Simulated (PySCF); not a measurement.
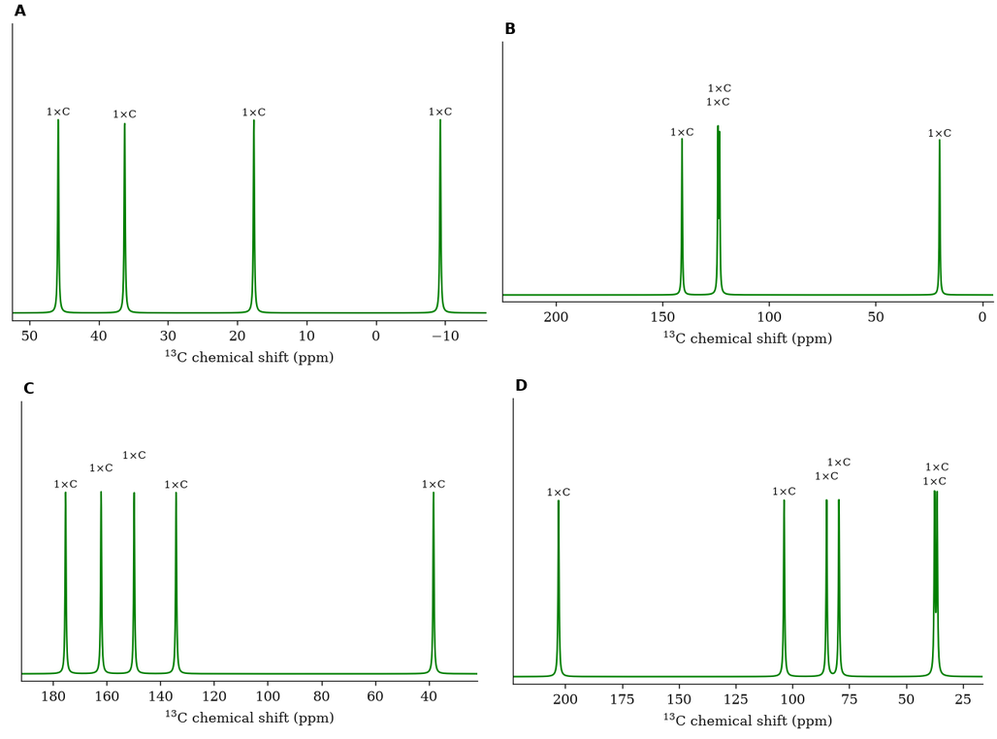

GIAO shifts, PBE0/pcSseg-1 in PySCF 2.14.0, at a GFN2-xTB geometry (no frequency check), against TMS for ¹³C computed at the same level. Gas phase, fully decoupled, line heights follow the number of nuclei, widths are arbitrary (no quadrupolar broadening); values of one conformer, averaged over methyl-type rotors and exact or near symmetry; other conformers aren't averaged in.

**Assign the panels.**
1. C₄H₁₀AlB, SMILES B[C@H]1C[CH2][AlH][CH2]1, singlet
2. C₄H₇NSi, SMILES C=C[C@@H]([SiH3])C#N
3. C₅H₃F₃O, SMILES O=c1cc1CC(F)(F)F
4. C₆H₅FOS, SMILES C#C[C@@H]1CS[C@H](F)C1=O

A: 1 (45.8 (1 C), 36.2 (1 C), 17.6 (1 C), −9.3 (1 C) ppm)
B: 2 (140.8 (1 C), 124.0 (1 C), 123.2 (1 C), 20.0 (1 C) ppm)
C: 3 (175.3 (1 C), 162.1 (1 C), 149.8 (1 C), 134.2 (1 C), 38.2 (1 C) ppm)
D: 4 (202.9 (1 C), 103.7 (1 C), 85.0 (1 C), 79.5 (1 C), 37.5 (1 C), 36.4 (1 C) ppm)

Caveats, for all or some of the runs: the tight-binding geometry is rougher than a DFT one and adds to the error.

Run times: 4 timed runs behind this (PBE0/pcSseg-1 NMR shielding; inputs of 12 to 16 atoms) took 12 to 25 s of wall time each, on one thread of Arm Neoverse V2. The hosts were shared with other jobs.
